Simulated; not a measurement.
# A thicker film of LiCl (001) from two thinner ones

In a field along its normal an insulating film takes a dipole p. Written as a length, p/(ε₀AE), it should grow by 1 − 1/ε for each ångström added.

**Method.** Plane waves with PAW datasets (the program's set soft_2), LDA; rocksalt films relaxed at a bulk in-plane lattice constant near the measured one, then held in weak fields of both signs with a dipole correction (A is the cell's area, E the outer field).

| run | distance between the outer atoms (Å) | p/(ε₀AE) (Å) |
| --- | --- | --- |
| 3 units | 4.943 | 5.314 |
| 5 units | 9.824 | 8.595 |
| 8 units | 17.124 | ? |

**Question.** What value belongs in the row marked “?”, and how far can the other rows tell?

Two rows fix a line: slope = (8.595 − 5.314) / (9.824 − 4.943) = 0.6722, intercept 1.9913. That slope means ε = 1/(1 − 0.6722) = 3.05. At 17.124 it gives 0.6722 × 17.124 + 1.9913 = 13.502 Å, beyond the rows fitted. Rounding of the rows alone allows about ±0.003 Å there; two rows can't show whether the line holds.

The run itself gives 13.522 Å: a miss of +0.020 Å, or 0.1 % of the value. The length is met to within 1 %, though ε is more sensitive than the length: the two thickest films give ε = 3.08.

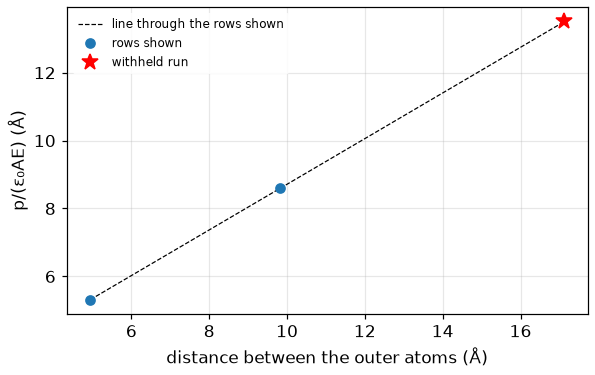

The fit and the withheld run.

**Limits.** This is the electronic response alone. A unit is one step of the cut along the normal (a plane, a pair of planes or a cell), and the layers relax along it, away from their bulk spacing where the functional's lattice constant differs from the one held.

Measured cost of this study's runs, whether or not they are used above (LDA, LiCl, k-mesh 8×8×1, cutoff 420 eV), all on 4 threads of Arm Neoverse V2, shared host:

| run | atoms | runs | wall time |
| --- | --- | --- | --- |
| relaxation of atoms | 6 | 3 | 6.7 to 7.7 s each |
| SCF | 6 | 3 | 2.6 to 3.2 s each |
| relaxation of atoms | 10 | 3 | 15 to 19 s each |
| SCF | 10 | 3 | 5.7 to 5.8 s each |
| relaxation of atoms | 16 | 3 | 27 to 47 s each |
| SCF and DOS | 16 | 1 | 13 s |
| SCF | 16 | 2 | 13 to 14 s each |
